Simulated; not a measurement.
**Molecular dynamics of TiHCl3O**

The run: molecular dynamics of TiHCl3O. Method and program: RKS PBE, rpa/6-31G*.

The geometry comes from this level: PBE0-D4/def2-TZVP.

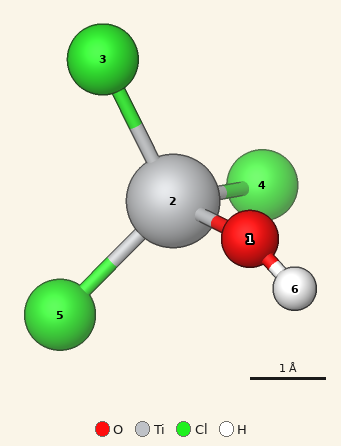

The input geometry (ball-and-stick view, seen at a tilt; atoms are numbered from 1 in the order of the input). Sticks mark near contacts. Bond lengths as drawn: Cl–Ti 2.18 Å, H–O 0.96 Å and O–Ti 1.74 Å.

### Input file
```yaml
crystal:
  periodic: [false, false, false]
  atoms:
    - {symbol: O, position_ang: [-0.647879, 0.492350, 1.113319]}
    - {symbol: Ti, position_ang: [0.244393, -0.200434, -0.216534]}
    - {symbol: Cl, position_ang: [1.808781, -1.504665, 0.559568]}
    - {symbol: Cl, position_ang: [-1.122563, -1.330562, -1.482344]}
    - {symbol: Cl, position_ang: [1.118457, 1.404561, -1.403061]}
    - {symbol: H, position_ang: [-1.359289, 1.074550, 1.382953]}
basis:
  gaussian: {orbitals: "6-31G*"}
hamiltonian: {xc: {name: PBE}}
correlation: {method: rpa}
md: {timestep: 1 fs, n_steps: 50, ensemble: nvt_langevin, temperature: 700, initial_velocities: maxwell_boltzmann, friction: 0.01, seed: 797}
```

Run as:
```bash
dft run in.yaml --threads 4 --pin off --events-out ev --progress --plain --max-ram 10444MiB
```

### What the program printed
```
Error: forces are implemented only for Hartree–Fock and Kohn–Sham states of molecules, for MP2, coupled cluster and FCI on these and for active spaces without a correction or with SC-NEVPT2: ask for no forces
```

### Outcome

| quantity | value |
| --- | --- |
| outcome | refused by the program |
| hardware | 4 threads of Arm Neoverse V2, 23 GiB of memory available, shared host |

The program refused the input: “forces are implemented only for Hartree–Fock and Kohn–Sham states of molecules, for MP2, coupled cluster and FCI on these and for active spaces without a correction or with SC-NEVPT2: ask for no forces”

The run behind this (6 atoms in its input) lasted 0.05 s of wall time on 4 threads of Intel Xeon Platinum 8488C. The machine was shared with other jobs. The program was a development build.
